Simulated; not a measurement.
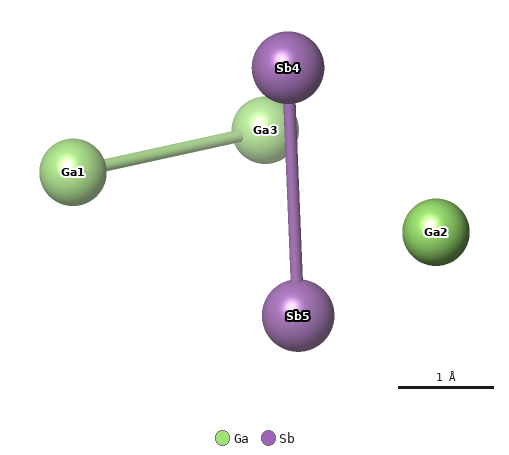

Figure 1. The structure of run A (ball-and-stick view, seen at a tilt; atoms are numbered from 1 in the order of the input). Sticks mark near contacts.

**Two runs on Ga$_{3}$Sb$_{2}$**

System: Ga$_{3}$Sb$_{2}$, charge +1, multiplicity 5.
Method of run A: UKS r2SCAN-D4/def2-SVP.

The geometry: r2SCAN-D4/def2-SVP start. Text and figures count atoms from 1; the logs count them from 0 in places.

## Input file, run A
```yaml
crystal:
  periodic: [false, false, false]
  atoms:
    - {symbol: Ga, position_ang: [0.997202, -0.148441, 2.059924]}
    - {symbol: Ga, position_ang: [-2.551211, -0.464891, -1.722449]}
    - {symbol: Ga, position_ang: [2.379799, 0.795181, 0.107975]}
    - {symbol: Sb, position_ang: [0.016630, -1.322678, -0.522917]}
    - {symbol: Sb, position_ang: [-0.842421, 1.140829, 0.077467]}
basis:
  gaussian: {orbitals: def2-SVP}
total_charge: 1
magnetization: {spin_polarized: true, initial_magnetization: 4}
hamiltonian: {xc: r2scan, dispersion: d4}
scf: {lower_state_search: "off"}
output: {orbitals: {seedname: orbitals}}
relax: {f_tol: 0.02, max_steps: 100}
```

Command:
```bash
dft run in.yaml --threads 4 --pin off --events-out ev --progress --plain --max-ram 4787MiB
```

Hardware: 4 threads of Arm Neoverse V1, 23 GiB of memory available, shared host.

## Output, shortened to warnings, some set-up lines, iterations and results (run A)
```
[...]
mean field evaluation 1: about -170181.9166 eV, gradient 2.8e1 eV
mean field evaluation 2: about -170137.3467 eV, gradient 7.3e1 eV
mean field evaluation 4: about -170178.1906 eV, gradient 2.8e1 eV
mean field evaluation 8: about -170187.2390 eV, gradient 1.1e0 eV
mean field evaluation 16: about -170187.3166 eV, gradient 4.2e-1 eV
relax step   1: F+E_penalty+E_count = -170187.36561792 eV  Δ(F+E_penalty+E_count) = +0.000e0 eV  max|allowed force component| = 1.329e0 eV/Å  Δτ_max = 0.0000 Å  (75 SCF …
mean field evaluation 32: about -170187.5481 eV, gradient 1.1e0 eV
relax step   2: F+E_penalty+E_count = -170187.99443001 eV  Δ(F+E_penalty+E_count) = -6.288e-1 eV  max|allowed force component| = 6.669e-1 eV/Å  Δτ_max = 0.1988 Å  (56 SCF …
relax step   3: F+E_penalty+E_count = -170188.13106534 eV  Δ(F+E_penalty+E_count) = -1.366e-1 eV  max|allowed force component| = 8.469e-1 eV/Å  Δτ_max = 0.1954 Å  (28 SCF …
relax step   4: F+E_penalty+E_count = -170188.22950336 eV  Δ(F+E_penalty+E_count) = -9.844e-2 eV  max|allowed force component| = 3.470e-1 eV/Å  Δτ_max = 0.0650 Å  (25 SCF …
mean field evaluation 64: about -170188.2097 eV, gradient 2.7e-6 eV
relax step   5: F+E_penalty+E_count = -170188.27310321 eV  Δ(F+E_penalty+E_count) = -4.360e-2 eV  max|allowed force component| = 1.350e-1 eV/Å  Δτ_max = 0.0796 Å  (24 SCF …
relax step   6: F+E_penalty+E_count = -170188.27839750 eV  Δ(F+E_penalty+E_count) = -5.294e-3 eV  max|allowed force component| = 6.252e-2 eV/Å  Δτ_max = 0.0475 Å  (24 SCF …
relax step   7: F+E_penalty+E_count = -170188.27950784 eV  Δ(F+E_penalty+E_count) = -1.110e-3 eV  max|allowed force component| = 5.052e-3 eV/Å  Δτ_max = 0.0143 Å  (23 SCF …
Total energy: -170188.27952481 eV, -6254.3039147778 hartree
Atom 0 at     0.743391    -0.229576     2.013514 Å, force    -0.005052    -0.001779     0.000547 eV/Å
Atom 1 at    -2.249839    -0.408410    -1.533028 Å, force     0.004215     0.000166     0.002676 eV/Å
Atom 2 at     2.026608     0.732532    -0.125717 Å, force    -0.001161     0.000925    -0.004984 eV/Å
Atom 3 at     0.215295    -1.419135    -0.509226 Å, force     0.002008    -0.004150    -0.000526 eV/Å
Atom 4 at    -0.735457     1.324588     0.154456 Å, force    -0.000009     0.004838     0.002288 eV/Å
Dipole moment:    -0.231813    -0.042051    -0.157889 e Å
Checks for a lower state left out: stability, starts, cluster_reference, orbital_swaps, neighbouring_geometries, increment
```

Run B used a changed input.

## The two runs side by side

| quantity | run A | run B |
| --- | --- | --- |
| outcome | converged | converged |
| total energy (hartree) | −6254.303915 | −6254.342786 |
| HOMO (eV) | −8.50 | −9.49 |
| LUMO (eV) | −8.70 | −8.45 |
| ⟨S²⟩ | 6.026 | 2.032 |
| largest force (eV/Å) | 0.005 | 0.012 |
| basis functions | 148 | 148 |
| wall time (shared host) | 70 s | 3.2 min |

Which change of the input explains these differences?

The change (lines with − go, lines with + come):
```diff
-magnetization: {spin_polarized: true, initial_magnetization: 4}
+magnetization: {spin_polarized: true, initial_magnetization: 2}
```

With the same method and basis, run B lies 24.4 kcal/mol lower. The HOMO goes from −8.50 to −9.49 eV. The LUMO goes from −8.70 to −8.45 eV. Where the LUMO lies below the HOMO, the two belong to different spins, or the levels aren't filled from the bottom. On the same kind of shared host run B took about 2.7 times as long.

## Output, shortened to warnings, some set-up lines, iterations and results (run B)
```
[...]
mean field evaluation 1: about -170181.8503 eV, gradient 3.0e1 eV
mean field evaluation 2: about -170132.0685 eV, gradient 7.5e1 eV
mean field evaluation 4: about -170179.8892 eV, gradient 2.8e1 eV
mean field evaluation 8: about -170188.4857 eV, gradient 7.7e-1 eV
mean field evaluation 16: about -170188.4286 eV, gradient 2.3e-2 eV
[... 22 lines ...]
relax step  18: F+E_penalty+E_count = -170189.31885100 eV  Δ(F+E_penalty+E_count) = +1.642e-2 eV  max|allowed force component| = 2.342e-1 eV/Å  Δτ_max = 0.1950 Å  (30 SCF …
relax step  19: F+E_penalty+E_count = -170189.33647785 eV  Δ(F+E_penalty+E_count) = -1.206e-3 eV  max|allowed force component| = 2.876e-2 eV/Å  Δτ_max = 0.0693 Å  (25 SCF …
relax step  20: F+E_penalty+E_count = -170189.33673681 eV  Δ(F+E_penalty+E_count) = -2.590e-4 eV  max|allowed force component| = 3.507e-2 eV/Å  Δτ_max = 0.0372 Å  (26 SCF …
mean field evaluation 192: about -170189.3351 eV, gradient 7.0e-1 eV
relax step  21: F+E_penalty+E_count = -170189.33725083 eV  Δ(F+E_penalty+E_count) = -5.140e-4 eV  max|allowed force component| = 1.019e-2 eV/Å  Δτ_max = 0.0211 Å  (26 SCF …
Total energy: -170189.33726824 eV, -6254.3427861317 hartree
Atom 0 at     0.312392    -0.427229     2.396699 Å, force    -0.001922     0.002851    -0.008942 eV/Å
Atom 1 at    -1.732985    -0.156370    -1.721191 Å, force     0.004922    -0.002673     0.004972 eV/Å
Atom 2 at     2.109622     0.801822    -1.010741 Å, force     0.007429    -0.001896    -0.002180 eV/Å
Atom 3 at     0.248663    -1.386192    -0.210008 Å, force    -0.007117     0.010193     0.000740 eV/Å
Atom 4 at    -0.937693     1.167969     0.545241 Å, force    -0.003313    -0.008475     0.005411 eV/Å
Dipole moment:     0.326949     0.118936    -0.155979 e Å
Checks for a lower state left out: stability, starts, cluster_reference, orbital_swaps, neighbouring_geometries, increment
```
